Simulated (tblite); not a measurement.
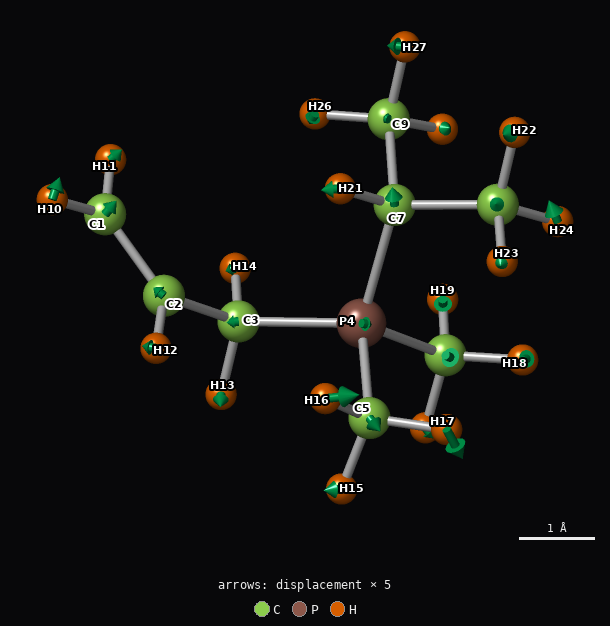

This is a relaxation of C8H18P (charge +1). The starting structure is drawn; green arrows show the displacements, 5 times their true length. The two geometries are superimposed by the best rigid fit.

A ball-and-stick model, seen face on.

Level of theory: tblite 0.8.0, GFN2-xTB geometry optimisation, gas phase. 

Question: Which element moves most?

Answer: Hydrogen: up to 0.11 Å, against 0.07 Å for carbon.

Question: What happened in the run?

Answer: Over 52 geometry steps the energy falls by 4.36 kcal/mol. The largest move after the best rigid fit is that of an H atom, 0.11 Å. Largest moves by element: H 0.11 Å, C 0.07 Å, P 0.04 Å. Among the contacts that change: C–P 1.782 → 1.840 Å, C–P 1.755 → 1.811 Å, C–P 1.779 → 1.810 Å, C–C 1.342 → 1.320 Å. Among the angles between lasting bonds that change: C–C–H 107.0° → 109.7°, P–C–H 109.4° → 106.7°, P–C–C 113.2° → 110.5°. The run took 0.56 s on 1 thread of Arm Neoverse V1, on a shared host.
